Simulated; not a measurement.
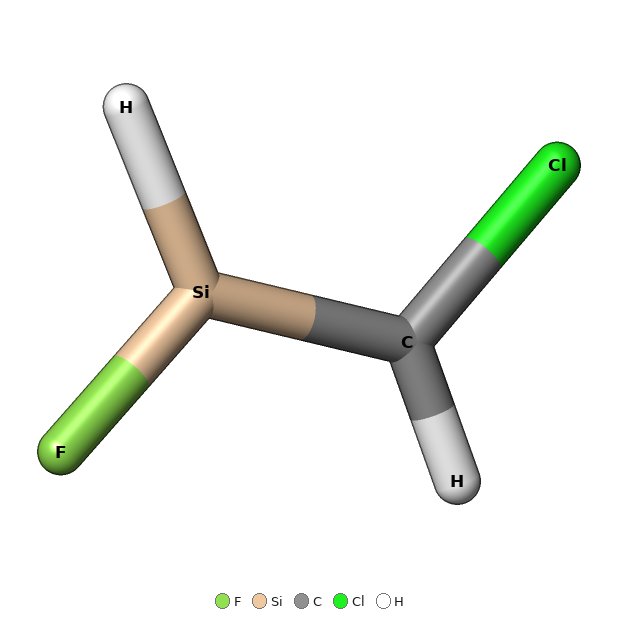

Computed geometry: PBE0-D4/def2-TZVP optimisation. No frequency run is at hand to confirm it as a minimum. Level of theory: RKS PBE0-D4/def2-TZVPP.

Question: Estimate the HOMO energy (Kohn–Sham orbital).

Answer: −6.37 eV.

Question: What is the LUMO energy (Kohn–Sham orbital)?

Answer: −1.19 eV.

Run time: the PBE0-D4/def2-TZVPP run behind this (6 atoms in its input) took 2.4 s of wall time on 2 threads of Arm Neoverse V2. The host was shared, and the program was a development build.
